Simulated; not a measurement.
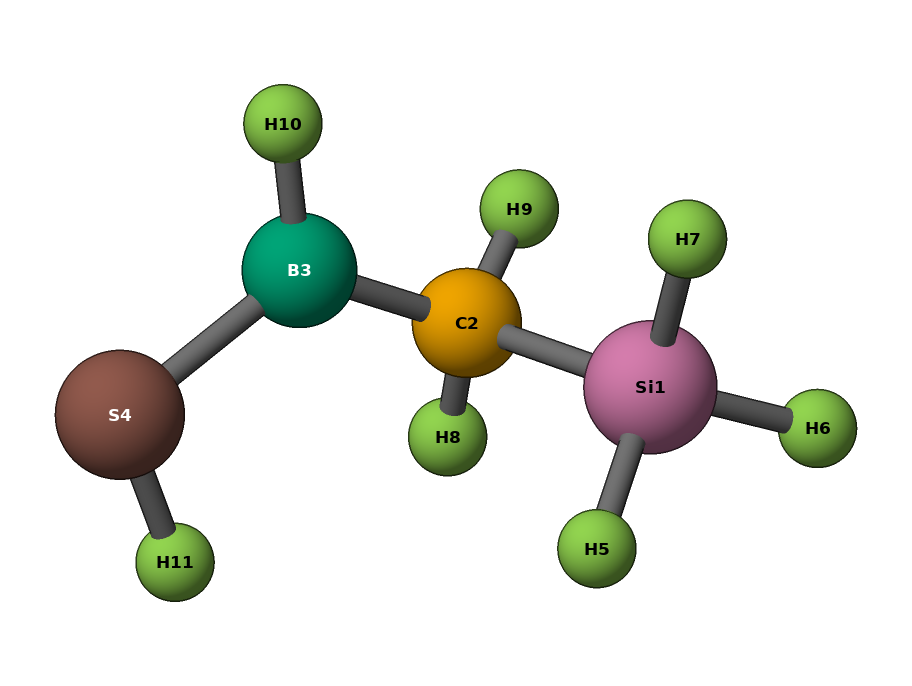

The questions are on Mulliken charges. Computed geometry: PBE-D4/def2-SVP optimisation. No frequency run is at hand to confirm it as a minimum. Method: RKS PBE-D4/def2-SVP.

Give the Mulliken charges atom by atom.

```tsv
atom	value (e)
Si1	0.25
C2	−0.22
B3	−0.12
S4	−0.02
H5	−0.05
H6	−0.05
H7	−0.05
H8	0.07
H9	0.08
H10	0.03
H11	0.07
```

Mulliken values depend strongly on the basis set and can even reverse the polarity of a bond.

Run time: the run behind this (11 atoms in its input) took 28 s (wall time) on 2 threads of Arm Neoverse V1. The host was shared, so the time is rough. The program was a development build.
